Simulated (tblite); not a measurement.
**Energy and gradient calculation of CH3F3Si**

- system: CH3F3Si (Si(CF3)H3), SMILES [H][Si]([H])([H])C(F)(F)F
- method: GFN2-xTB, U-SCC (tblite 0.8.0)

The geometry comes from this level: GFN2-xTB.

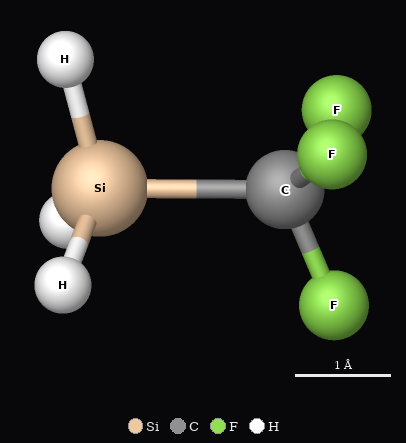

**Figure 1.** The input geometry (ball-and-stick view, seen at a tilt).

**Input (calc.py)**
```python
"""GFN2-xTB energy and gradient"""
import json
import numpy as np
from tblite.interface import Calculator
from tblite.interface import symbols_to_numbers

symbols = list(map(str, np.loadtxt("geom.xyz", skiprows=2, usecols=0, dtype=str, ndmin=1)))
numbers = np.array(symbols_to_numbers(symbols))
positions = np.loadtxt("geom.xyz", skiprows=2, usecols=(1, 2, 3), ndmin=2) / 0.5291772

xtb = Calculator("GFN2-xTB", numbers, positions, charge=0, uhf=0)
xtb.set("accuracy", 0.1)
xtb.add("spin-polarization", 1.0)
result = xtb.singlepoint()

print(f"Energy: {result.get('energy') * 2625.4996:.8f} kJ/mol")
eps = np.atleast_2d(result.get("orbital-energies")) * 27.211386
occ = np.atleast_2d(result.get("orbital-occupations"))
filled = occ.sum(axis=0) if eps.shape[0] == 1 else occ[0]
homo = np.nonzero(filled > 0.5)[0].max()
print("  MO   occupation   energy/eV")
for i in range(max(0, homo - 4), min(eps.shape[1], homo + 5)):
    print(f"{i + 1:4d} {filled[i]:10.4f} {eps[0, i]:12.4f}")
mu = result.get("dipole") * 2.541746
print(f"|mu|: {np.linalg.norm(mu):.4f} D, components " + " ".join(f"{c:.4f}" for c in mu))
q = result.get("charges")
g = result.get("gradient")
print("atom     charge      dE/dx        dE/dy        dE/dz   (Eh/bohr)")
for i, s in enumerate(symbols):
    print(f"{s:<2}{i + 1:<3} {q[i]:9.4f} {g[i, 0]:12.7f} {g[i, 1]:12.7f} {g[i, 2]:12.7f}")
print(f"gradient norm {np.linalg.norm(g):.6f} Eh/bohr")
out = {k: np.asarray(result.get(k)).tolist() for k in ("energy", "gradient", "charges", "dipole", "orbital-energies", "orbital-occupations")}
out.update(symbols=symbols, positions=(positions * 0.529177210903).tolist())
json.dump(out, open("results.json", "w"))
```

**File geom.xyz**
```
8
start geometry
Si    -0.002130     0.002890    -1.032900
C      0.002570    -0.003620     0.915020
F     -1.234910     0.113580     1.438000
F      0.724800     1.009480     1.435880
F      0.521130    -1.135930     1.431910
H      1.408170    -0.038410    -1.399380
H     -0.672450     1.247860    -1.389910
H     -0.747180    -1.195850    -1.398620
```

Machine: 1 thread of Intel Xeon @ 2.50GHz (Skylake/Cascade Lake), 189 GiB of memory available, shared host.

Command:
```bash
python calc.py
```

**What the program printed**
```
------------------------------------------------------------
  cycle        total energy    energy error   density error
------------------------------------------------------------
      1     -19.38498705643  -1.9452213E+01   1.9452358E-01
      2     -19.59666910981  -2.1168205E-01   1.3733234E-01
      3     -19.59915570691  -2.4865971E-03   6.9924187E-02
      4     -19.59936102918  -2.0532228E-04   2.0800651E-02
      5     -19.59977468769  -4.1365851E-04   4.3693403E-03
      6     -19.59976953656   5.1511361E-06   1.4110816E-03
      7     -19.59978753668  -1.8000120E-05   3.4237079E-04
      8     -19.59978762751  -9.0836149E-08   6.4810642E-05
      9     -19.59978765691  -2.9392577E-08   4.8684895E-05
     10     -19.59978766768  -1.0772162E-08   5.0208722E-06
     11     -19.59978766780  -1.2385470E-10   2.6183512E-06
     12     -19.59978766783  -2.3671731E-11   7.3066684E-07
------------------------------------------------------------

 total:                                   0.013 sec
Energy: -51459.23468196 kJ/mol
  MO   occupation   energy/eV
  12     1.0000     -14.0879
  13     1.0000     -14.0869
  14     1.0000     -12.9538
  15     1.0000     -12.9504
  16     1.0000     -12.0420
  17     0.0000      -6.4804
  18     0.0000      -6.3004
  19     0.0000      -6.2932
  20     0.0000      -3.8247
|mu|: 4.0481 D, components -0.0058 0.0072 -4.0481
atom     charge      dE/dx        dE/dy        dE/dz   (Eh/bohr)
Si1      0.4574    0.0001876   -0.0000785    0.0000747
C 2      0.3457   -0.0000202   -0.0002111   -0.0000305
F 3     -0.2273   -0.0000081    0.0001167   -0.0000331
F 4     -0.2274    0.0000464    0.0000752    0.0000107
F 5     -0.2271    0.0000013   -0.0000236    0.0000016
H 6     -0.0403   -0.0001310    0.0000508    0.0000325
H 7     -0.0405   -0.0000909    0.0000263   -0.0000452
H 8     -0.0405    0.0000150    0.0000442   -0.0000106
gradient norm 0.000388 Eh/bohr
```

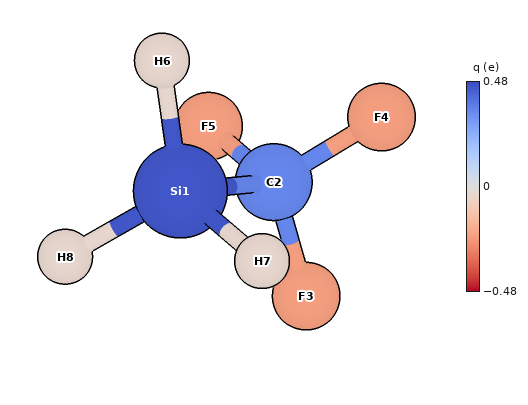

**Figure 2.** Mulliken charges, as the colour of each atom (ball-and-stick view, seen at a tilt; atoms are numbered from 1 in the order of the input). By element: Si +0.46, C +0.35, F −0.23 and H −0.04 e.

**Summary**

- outcome: converged
- total energy: −19.599788 hartree
- basis functions: 28
- largest force: 0.011 eV/Å
- HOMO: −12.04 eV
- LUMO: −6.48 eV
- dipole moment: 4.05 D
- peak memory: 0.068 GiB

Timing: the tblite run behind this (8 atoms in its input) took 0.34 s on one thread of Intel Xeon at 2.5 GHz (Skylake/Cascade Lake). The machine was shared with other jobs, which can slow a run.
